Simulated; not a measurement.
**Se8: geometry at several levels**

Wanted for Se8: geometry at several levels.

Method: the levels named in each step.

**1. The system as given**

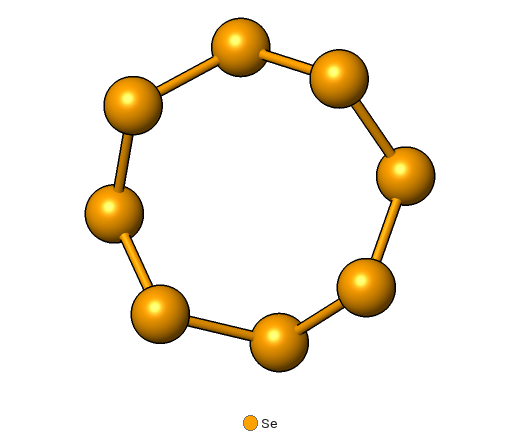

The starting structure, seen from a chosen angle (selenium orange).

Structure file:

```xyz
8

Se    1.8010   -1.8482    0.8462
Se    2.6977   -0.0278   -0.3115
Se    1.8196    1.9006    0.6724
Se    0.0701    2.6239   -0.6967
Se   -1.9149    1.9020    0.3015
Se   -2.5837   -0.0260   -0.8361
Se   -1.9336   -1.8468    0.4752
Se    0.0439   -2.6777   -0.4509
```

**2. A rough first relaxation, PBE-D4/def2-SVP**

This run stands in another session on the same molecule. It ended at:

```xyz
8

Se    1.8258   -1.8734    0.8505
Se    2.7326   -0.0279   -0.3087
Se    1.8447    1.9258    0.6744
Se    0.0704    2.6588   -0.6990
Se   -1.9400    1.9272    0.2985
Se   -2.6185   -0.0260   -0.8403
Se   -1.9588   -1.8720    0.4746
Se    0.0437   -2.7127   -0.4500
```

**3. Relaxation, HF/STO-3G**

The input, input.yaml:

```yaml
crystal:
  periodic: [false, false, false]
  atoms:
    - { symbol: Se, position_ang: [1.82584947, -1.87335478, 0.85052809] }
    - { symbol: Se, position_ang: [2.73256564, -0.02786146, -0.30874688] }
    - { symbol: Se, position_ang: [1.84470759, 1.92581639, 0.67442722] }
    - { symbol: Se, position_ang: [0.07037607, 2.65884464, -0.69900322] }
    - { symbol: Se, position_ang: [-1.93996343, 1.92718126, 0.2984883] }
    - { symbol: Se, position_ang: [-2.61845165, -0.02596512, -0.84026729] }
    - { symbol: Se, position_ang: [-1.95882206, -1.87198942, 0.47459639] }
    - { symbol: Se, position_ang: [0.04373836, -2.71267151, -0.45001261] }
basis:
  gaussian: { orbitals: STO-3G }
hamiltonian:
  xc: hf
relax:
  f_tol: 0.002
  max_steps: 150
```

The run is started by

```
$ dft run input.yaml --threads 4 --pin off --max-ram 10240MiB --backend cpu --events-out ev --progress --plain --runs-dir out
```

The log of the run:

```text
Warning: RAYON_NUM_THREADS=4 ignored (pool sized by the plan → 4); use --threads N
The last accepted step is kept in <dir> (removed where the run ends without a failure and the disk answers)
Engine: dft, aarch64-unknown-linux-gnu
Functional definition: HF
  exchange = exact_x
  correlation = 0
1528 factors; integrals over basis functions are off by at most 3.7e-6 eV
mean field evaluation 1: about -516706.7805 eV, gradient 9.7e0 eV
mean field evaluation 2: about -516706.8889 eV, gradient 9.8e0 eV
mean field evaluation 4: about -516707.5251 eV, gradient 3.0e-1 eV
mean field evaluation 8: about -516707.5298 eV, gradient 2.3e-5 eV
mean field -516707.52980865 eV, -18988.6514835248 hartree, gradient 2.6e-5 eV, S^2 0.000000; 0 other end points of the search recorded, 0 dependent functions left out
the calculation of the forces begins
reference -516707.52980865 eV, -18988.6514835248 hartree; 136, 136 occupied and 8, 8 virtual orbitals, 1528 factors
relax step   1: F+E_penalty+E_count = -516707.52980865 eV  Δ(F+E_penalty+E_count) = +0.000e0 eV  max|allowed force component| = 4.762e-1 eV/Å  Δτ_max = 0.0000 Å  (25 SCF iters, accepted)
these checks for a lower state are left out or cut short: starts, cluster_reference, orbital_swaps, neighbouring_geometries, increment
1528 factors; integrals over basis functions are off by at most 6.9e-6 eV
mean field evaluation 16: about -516707.5519 eV, gradient 4.7e-2 eV
mean field -516707.55193811 eV, -18988.6522967676 hartree, gradient 1.0e-5 eV, S^2 0.000000; 0 other end points of the search recorded, 0 dependent functions left out
the calculation of the forces begins
reference -516707.55193811 eV, -18988.6522967676 hartree; 136, 136 occupied and 8, 8 virtual orbitals, 1528 factors
relax step   2: F+E_penalty+E_count = -516707.55193811 eV  Δ(F+E_penalty+E_count) = -2.213e-2 eV  max|allowed force component| = 4.382e-1 eV/Å  Δτ_max = 0.1950 Å  (25 SCF iters, accepted)
these checks for a lower state are left out or cut short: starts, cluster_reference, orbital_swaps, neighbouring_geometries, increment
1528 factors; integrals over basis functions are off by at most 4.7e-6 eV
mean field -516707.72369236 eV, -18988.6586086198 hartree, gradient 2.2e-5 eV, S^2 0.000000; 0 other end points of the search recorded, 0 dependent functions left out
the calculation of the forces begins
reference -516707.72369236 eV, -18988.6586086198 hartree; 136, 136 occupied and 8, 8 virtual orbitals, 1528 factors
relax step   3: F+E_penalty+E_count = -516707.72369236 eV  Δ(F+E_penalty+E_count) = -1.718e-1 eV  max|allowed force component| = 7.647e-2 eV/Å  Δτ_max = 0.0943 Å  (25 SCF iters, accepted)
these checks for a lower state are left out or cut short: starts, cluster_reference, orbital_swaps, neighbouring_geometries, increment
1528 factors; integrals over basis functions are off by at most 4.7e-6 eV
mean field evaluation 32: about -516707.7245 eV, gradient 2.3e-5 eV
mean field -516707.72448881 eV, -18988.6586378889 hartree, gradient 2.3e-5 eV, S^2 0.000000; 0 other end points of the search recorded, 0 dependent functions left out
the calculation of the forces begins
reference -516707.72448881 eV, -18988.6586378889 hartree; 136, 136 occupied and 8, 8 virtual orbitals, 1528 factors
relax step   4: F+E_penalty+E_count = -516707.72448881 eV  Δ(F+E_penalty+E_count) = -7.965e-4 eV  max|allowed force component| = 4.750e-3 eV/Å  Δτ_max = 0.0032 Å  (21 SCF iters, accepted)
these checks for a lower state are left out or cut short: starts, cluster_reference, orbital_swaps, neighbouring_geometries, increment
1528 factors; integrals over basis functions are off by at most 4.7e-6 eV
mean field -516707.72449182 eV, -18988.6586379996 hartree, gradient 2.2e-5 eV, S^2 0.000000; 0 other end points of the search recorded, 0 dependent functions left out
the calculation of the forces begins
reference -516707.72449182 eV, -18988.6586379996 hartree; 136, 136 occupied and 8, 8 virtual orbitals, 1528 factors
relax step   5: F+E_penalty+E_count = -516707.72449182 eV  Δ(F+E_penalty+E_count) = -3.012e-6 eV  max|allowed force component| = 3.636e-5 eV/Å  Δτ_max = 0.0002 Å  (21 SCF iters, accepted)
1528 factors; integrals over basis functions are off by at most 4.7e-6 eV
mean field -516707.72449182 eV, -18988.6586379995 hartree, gradient 2.2e-5 eV, S^2 0.000000; 1 other end points of the search recorded, 0 dependent functions left out
the calculation of the forces begins
reference -516707.72449182 eV, -18988.6586379995 hartree; 136, 136 occupied and 8, 8 virtual orbitals, 1528 factors
Total energy: -516707.72449182 eV, -18988.6586379995 hartree
Atom 0 at     1.756297    -1.805429     0.883648 Å, force    -0.000021     0.000020     0.000003 eV/Å
Atom 1 at     2.644629    -0.029836    -0.360597 Å, force    -0.000035     0.000000    -0.000010 eV/Å
Atom 2 at     1.774490     1.861948     0.713655 Å, force    -0.000020    -0.000020     0.000005 eV/Å
Atom 3 at     0.074164     2.564315    -0.737408 Å, force    -0.000001    -0.000036    -0.000004 eV/Å
Atom 4 at    -1.878891     1.863256     0.350758 Å, force     0.000020    -0.000020     0.000009 eV/Å
Atom 5 at    -2.522035    -0.027991    -0.873807 Å, force     0.000036    -0.000001    -0.000003 eV/Å
Atom 6 at    -1.897085    -1.804121     0.520758 Å, force     0.000019     0.000021     0.000007 eV/Å
Atom 7 at     0.048430    -2.622142    -0.496997 Å, force     0.000002     0.000035    -0.000008 eV/Å
Dipole moment:     0.000000    -0.000000    -0.000001 e Å
```

Run time: 35 s. Hardware: 4 threads of Arm Neoverse V2, shared host; peak memory 0.92 GiB.

Relaxation path:

```csv
step,E - E(step 1) (eV),largest force component (eV/Å)
1,0.0000,0.4762
2,-0.0221,0.4382
3,-0.1939,0.0765
4,-0.1947,0.0047
5,-0.1947,0.0000
```

Step 1 is the start.

Before: Bond lengths: Se1–Se2 2.360 Å, Se2–Se3 2.360 Å, Se3–Se4 2.360 Å, Se4–Se5 2.360 Å, Se5–Se6 2.360 Å, Se6–Se7 2.360 Å, Se1–Se8 2.360 Å, Se7–Se8 2.360 Å. Angles: Se1–Se2–Se3 107.3°, Se2–Se1–Se8 107.3°, Se2–Se3–Se4 107.3°, Se3–Se4–Se5 107.3°, Se4–Se5–Se6 107.3°, Se5–Se6–Se7 107.3°, Se6–Se7–Se8 107.3°, Se1–Se8–Se7 107.3°.

After: Bond lengths: Se1–Se2 2.343 Å, Se2–Se3 2.343 Å, Se3–Se4 2.343 Å, Se4–Se5 2.343 Å, Se5–Se6 2.343 Å, Se6–Se7 2.343 Å, Se1–Se8 2.343 Å, Se7–Se8 2.343 Å. Angles: Se1–Se2–Se3 103.2°, Se2–Se1–Se8 103.2°, Se2–Se3–Se4 103.2°, Se3–Se4–Se5 103.2°, Se4–Se5–Se6 103.2°, Se5–Se6–Se7 103.2°, Se6–Se7–Se8 103.2°, Se1–Se8–Se7 103.2°.

**4. Relaxation, HF/def2-SVP**

input.yaml: that of step 3 with these lines changed.

```diff
@@ -12,3 +12,3 @@
 basis:
-  gaussian: { orbitals: STO-3G }
+  gaussian: { orbitals: def2-SVP }
 hamiltonian:
```

The run is started by

```
$ dft run input.yaml --threads 4 --pin off --max-ram 10240MiB --backend cpu --events-out ev --progress --plain --runs-dir out
```

The log of the run:

```text
Warning: RAYON_NUM_THREADS=4 ignored (pool sized by the plan → 4); use --threads N
[... 5 set-up lines as earlier in the session ...]
2640 factors; integrals over basis functions are off by at most 1.3e-4 eV
mean field evaluation 1: about -522360.5926 eV, gradient 1.9e1 eV
mean field evaluation 2: about -522360.6522 eV, gradient 1.9e1 eV
mean field evaluation 4: about -522362.4568 eV, gradient 2.9e0 eV
mean field evaluation 8: about -522362.5221 eV, gradient 1.2e-1 eV
mean field -522362.52224387 eV, -19196.4686224279 hartree, gradient 1.9e-5 eV, S^2 0.000000; 0 other end points of the search recorded, 0 dependent functions left out
the calculation of the forces begins
reference -522362.52224387 eV, -19196.4686224279 hartree; 136, 136 occupied and 120, 120 virtual orbitals, 2640 factors
relax step   1: F+E_penalty+E_count = -522362.52224387 eV  Δ(F+E_penalty+E_count) = +0.000e0 eV  max|allowed force component| = 3.089e-1 eV/Å  Δτ_max = 0.0000 Å  (42 SCF iters, accepted)
these checks for a lower state are left out or cut short: starts, cluster_reference, orbital_swaps, neighbouring_geometries, increment
2640 factors; integrals over basis functions are off by at most 1.1e-4 eV
mean field evaluation 16: about -522362.4710 eV, gradient 6.0e-1 eV
mean field -522362.47498292 eV, -19196.4668856198 hartree, gradient 2.0e-5 eV, S^2 0.000000; 0 other end points of the search recorded, 0 dependent functions left out
the calculation of the forces begins
reference -522362.47498292 eV, -19196.4668856198 hartree; 136, 136 occupied and 120, 120 virtual orbitals, 2640 factors
relax step   2: F+E_penalty+E_count = -522362.47498292 eV  Δ(F+E_penalty+E_count) = +4.726e-2 eV  max|allowed force component| = 2.943e-1 eV/Å  Δτ_max = 0.1465 Å  (34 SCF iters, rejected (line search))
these checks for a lower state are left out or cut short: starts, cluster_reference, orbital_swaps, neighbouring_geometries, increment
2640 factors; integrals over basis functions are off by at most 1.1e-4 eV
mean field -522362.58889569 eV, -19196.4710718370 hartree, gradient 1.3e-5 eV, S^2 0.000000; 0 other end points of the search recorded, 0 dependent functions left out
the calculation of the forces begins
reference -522362.58889569 eV, -19196.4710718370 hartree; 136, 136 occupied and 120, 120 virtual orbitals, 2640 factors
relax step   3: F+E_penalty+E_count = -522362.58889569 eV  Δ(F+E_penalty+E_count) = -6.665e-2 eV  max|allowed force component| = 1.141e-1 eV/Å  Δτ_max = 0.0629 Å  (36 SCF iters, accepted)
these checks for a lower state are left out or cut short: starts, cluster_reference, orbital_swaps, neighbouring_geometries, increment
2640 factors; integrals over basis functions are off by at most 1.2e-4 eV
mean field evaluation 32: about -522362.5910 eV, gradient 4.2e-1 eV
mean field -522362.59130324 eV, -19196.4711603128 hartree, gradient 1.3e-5 eV, S^2 0.000000; 0 other end points of the search recorded, 0 dependent functions left out
the calculation of the forces begins
reference -522362.59130324 eV, -19196.4711603128 hartree; 136, 136 occupied and 120, 120 virtual orbitals, 2640 factors
relax step   4: F+E_penalty+E_count = -522362.59130324 eV  Δ(F+E_penalty+E_count) = -2.408e-3 eV  max|allowed force component| = 3.993e-3 eV/Å  Δτ_max = 0.0057 Å  (36 SCF iters, accepted)
these checks for a lower state are left out or cut short: starts, cluster_reference, orbital_swaps, neighbouring_geometries, increment
2640 factors; integrals over basis functions are off by at most 1.2e-4 eV
mean field -522362.59130834 eV, -19196.4711605002 hartree, gradient 2.5e-5 eV, S^2 0.000000; 0 other end points of the search recorded, 0 dependent functions left out
the calculation of the forces begins
reference -522362.59130834 eV, -19196.4711605002 hartree; 136, 136 occupied and 120, 120 virtual orbitals, 2640 factors
relax step   5: F+E_penalty+E_count = -522362.59130834 eV  Δ(F+E_penalty+E_count) = -5.099e-6 eV  max|allowed force component| = 5.203e-5 eV/Å  Δτ_max = 0.0004 Å  (26 SCF iters, accepted)
2640 factors; integrals over basis functions are off by at most 1.2e-4 eV
mean field -522362.59130834 eV, -19196.4711605002 hartree, gradient 2.5e-5 eV, S^2 0.000000; 1 other end points of the search recorded, 0 dependent functions left out
the calculation of the forces begins
reference -522362.59130834 eV, -19196.4711605002 hartree; 136, 136 occupied and 120, 120 virtual orbitals, 2640 factors
Total energy: -522362.59130834 eV, -19196.4711605002 hartree
Atom 0 at     1.781208    -1.829261     0.862408 Å, force     0.000029    -0.000031     0.000046 eV/Å
Atom 1 at     2.674136    -0.028698    -0.332888 Å, force     0.000052    -0.000002    -0.000036 eV/Å
Atom 2 at     1.799628     1.883466     0.690311 Å, force     0.000029     0.000035     0.000042 eV/Å
Atom 3 at     0.071887     2.597530    -0.714358 Å, force     0.000004     0.000046    -0.000043 eV/Å
Atom 4 at    -1.898929     1.884789     0.322928 Å, force    -0.000037     0.000035     0.000036 eV/Å
Atom 5 at    -2.556415    -0.026830    -0.852443 Å, force    -0.000044    -0.000002    -0.000045 eV/Å
Atom 6 at    -1.917350    -1.827938     0.495028 Å, force    -0.000037    -0.000031     0.000039 eV/Å
Atom 7 at     0.045835    -2.653058    -0.470975 Å, force     0.000004    -0.000050    -0.000038 eV/Å
Dipole moment:    -0.000000     0.000000     0.000000 e Å
```

Run time: 2 min. Hardware: 4 threads of Arm Neoverse V2, shared host; peak memory 1.7 GiB.

Step by step:

| step | E - E(step 1) (eV) | largest force component (eV/Å) |
| --- | --- | --- |
| 1 | 0.0000 | 0.3089 |
| 2 | 0.0473 | 0.2943 |
| 3 | -0.0667 | 0.1141 |
| 4 | -0.0691 | 0.0040 |
| 5 | -0.0691 | 0.0001 |

Step 1 is the start. Step 2 was tried and not accepted.

Before: Bond lengths: Se1–Se2 2.360 Å, Se2–Se3 2.360 Å, Se3–Se4 2.360 Å, Se4–Se5 2.360 Å, Se5–Se6 2.360 Å, Se6–Se7 2.360 Å, Se1–Se8 2.360 Å, Se7–Se8 2.360 Å. Angles: Se1–Se2–Se3 107.3°, Se2–Se1–Se8 107.3°, Se2–Se3–Se4 107.3°, Se3–Se4–Se5 107.3°, Se4–Se5–Se6 107.3°, Se5–Se6–Se7 107.3°, Se6–Se7–Se8 107.3°, Se1–Se8–Se7 107.3°.

After: Bond lengths: Se1–Se2 2.338 Å, Se2–Se3 2.338 Å, Se3–Se4 2.338 Å, Se4–Se5 2.338 Å, Se5–Se6 2.338 Å, Se6–Se7 2.338 Å, Se1–Se8 2.338 Å, Se7–Se8 2.338 Å. Angles: Se1–Se2–Se3 105.3°, Se2–Se1–Se8 105.3°, Se2–Se3–Se4 105.3°, Se3–Se4–Se5 105.3°, Se4–Se5–Se6 105.3°, Se5–Se6–Se7 105.3°, Se6–Se7–Se8 105.3°, Se1–Se8–Se7 105.3°.

(Part 1 of 2 ends here.)
